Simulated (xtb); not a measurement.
# Run report: C₂H₃BZn, geometry relaxation (part 5 of 5)

C₂H₃BZn, SMILES C#C[BH][ZnH]; GFN1-xTB (xtb 6.7.1). 

Geometry of the input (Å):
```
C  -1.8702  0.0910  -0.2711
C  -0.7735  -0.0871  0.2662
B  0.4873  -0.1015  0.8648
Zn 1.9813  0.1878  -0.4120
H  -2.8365  0.1768  -0.6637
H  0.6483  -0.5646  2.0425
H  2.5269  0.5573  -1.8846
```

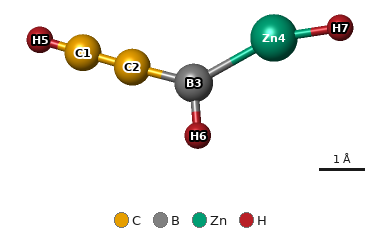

Fig. 1: The geometry at step 29 of the log (ball-and-stick view, seen at a tilt; atoms are numbered from 1 in the order of the input).

Trajectory as extended XYZ, continued
```
7
Properties=species:S:1:pos:R:3 step=25 energy=-216.05344
C    -2.2544    0.0085    0.0831
C    -1.0557   -0.0322    0.2674
B     0.4298   -0.0662    0.4195
Zn    2.0659    0.1547   -0.9069
H    -3.3044    0.0340   -0.0595
H     0.7447   -0.1999    1.5850
H     3.5378    0.3609   -1.4465
7
Properties=species:S:1:pos:R:3 step=26 energy=-216.05377
C    -2.2574    0.0031    0.0867
C    -1.0577   -0.0343    0.2632
B     0.4280   -0.0619    0.4123
Zn    2.0673    0.1606   -0.9089
H    -3.3078    0.0330   -0.0500
H     0.7476   -0.2048    1.5758
H     3.5436    0.3641   -1.4371
7
Properties=species:S:1:pos:R:3 step=27 energy=-216.05441
C    -2.2665   -0.0049    0.1014
C    -1.0635   -0.0347    0.2554
B     0.4234   -0.0583    0.3885
Zn    2.0698    0.1798   -0.9187
H    -3.3179    0.0236   -0.0266
H     0.7558   -0.2194    1.5470
H     3.5626    0.3737   -1.4050
7
Properties=species:S:1:pos:R:3 step=28 energy=-216.05465
C    -2.2726   -0.0094    0.1129
C    -1.0674   -0.0362    0.2486
B     0.4203   -0.0580    0.3703
Zn    2.0714    0.1977   -0.9265
H    -3.3249    0.0160   -0.0087
H     0.7609   -0.2313    1.5250
H     3.5759    0.3810   -1.3797
7
Properties=species:S:1:pos:R:3 step=29 energy=-216.05469
C    -2.2736   -0.0108    0.1146
C    -1.0683   -0.0342    0.2484
B     0.4197   -0.0562    0.3666
Zn    2.0724    0.2032   -0.9268
H    -3.3260    0.0117   -0.0062
H     0.7619   -0.2367    1.5198
H     3.5776    0.3828   -1.3745
7
Properties=species:S:1:pos:R:3 step=30 energy=-216.05472
C    -2.2739   -0.0122    0.1148
C    -1.0683   -0.0343    0.2470
B     0.4197   -0.0550    0.3650
Zn    2.0722    0.2105   -0.9271
H    -3.3266    0.0090   -0.0041
H     0.7624   -0.2424    1.5170
H     3.5783    0.3842   -1.3706
7
Properties=species:S:1:pos:R:3 step=31 energy=-216.05475
C    -2.2735   -0.0129    0.1134
C    -1.0682   -0.0343    0.2471
B     0.4198   -0.0536    0.3661
Zn    2.0720    0.2154   -0.9259
H    -3.3263    0.0070   -0.0047
H     0.7619   -0.2467    1.5172
H     3.5779    0.3848   -1.3711
7
Properties=species:S:1:pos:R:3 step=32 energy=-216.05479
C    -2.2731   -0.0140    0.1109
C    -1.0680   -0.0343    0.2478
B     0.4199   -0.0515    0.3682
Zn    2.0720    0.2235   -0.9230
H    -3.3261    0.0040   -0.0065
H     0.7614   -0.2536    1.5179
H     3.5776    0.3857   -1.3732
7
Properties=species:S:1:pos:R:3 step=33 energy=-216.05481
C    -2.2728   -0.0150    0.1094
C    -1.0680   -0.0348    0.2483
B     0.4199   -0.0497    0.3693
Zn    2.0717    0.2309   -0.9214
H    -3.3258    0.0015   -0.0074
H     0.7608   -0.2598    1.5176
H     3.5780    0.3867   -1.3738
```

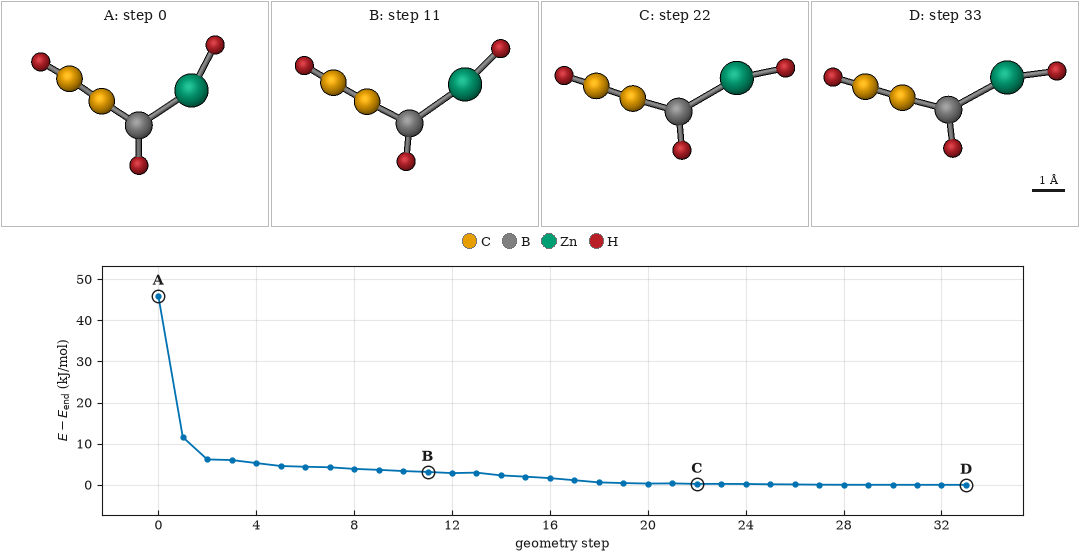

Fig. 2: Frames of the relaxation (ball-and-stick view, seen on its broad side) above the curves, on which the letters mark them (steps are counted from 0).

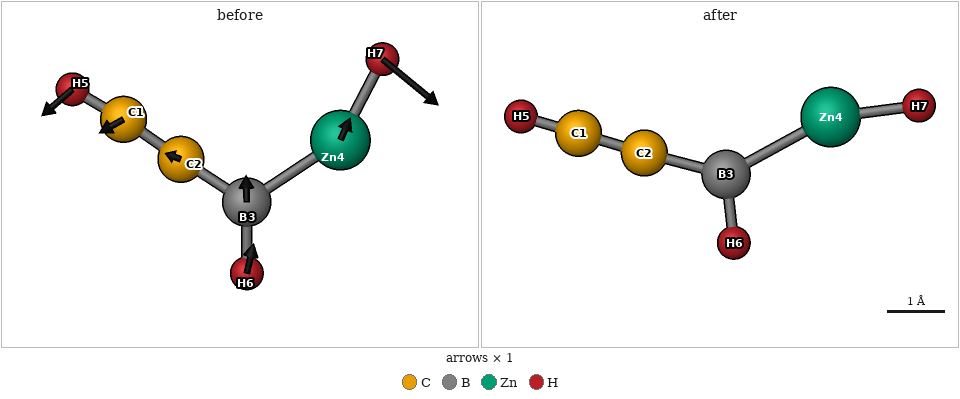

Fig. 3: Before (left) and after (right) the relaxation, at one scale (ball-and-stick view, seen on its broad side). The black arrows give the displacements, at true length. H7 moves most after the best rigid fit: 1.29 Å. Largest moves by element: H 1.29 Å, C 0.51 Å, B 0.50 Å, Zn 0.45 Å. Among the contacts that change: B3–Zn4 1.986 → 2.115 Å, C2–B3 1.396 → 1.493 Å, B3–H6 1.276 → 1.216 Å, Zn4–H7 1.613 → 1.580 Å. Among the angles that change: C2–B3–Zn4 113.7° → 136.7°, Zn4–B3–H6 123.5° → 112.3°, C2–B3–H6 120.9° → 111.0°. After 33 geometry steps the energy has fallen by 46.0 kJ/mol. (Atoms are counted from 1 in the order of the input.)

Summary

```csv
quantity,value
outcome,converged
electrons treated,16
total energy,−7.939868 hartree
dispersion energy,−0.001802 hartree
basis functions,22
HOMO,−10.55 eV
LUMO,−8.57 eV
dipole moment,1.51 D
peak memory,0.072 GiB
```

Settings noted for this run: method = gfn1-xtb; task = optimise; opt_level = tight; x = {}; partner = base.

Time and hardware: the xtb run behind this (7 atoms in its input) took 0.39 s (wall time) on one thread of Intel Xeon at 2.5 GHz (Skylake/Cascade Lake). The command was `xtb geom.xyz --gfn1 -o tight | tee run.log`. The host was shared with other jobs, which can slow a run.
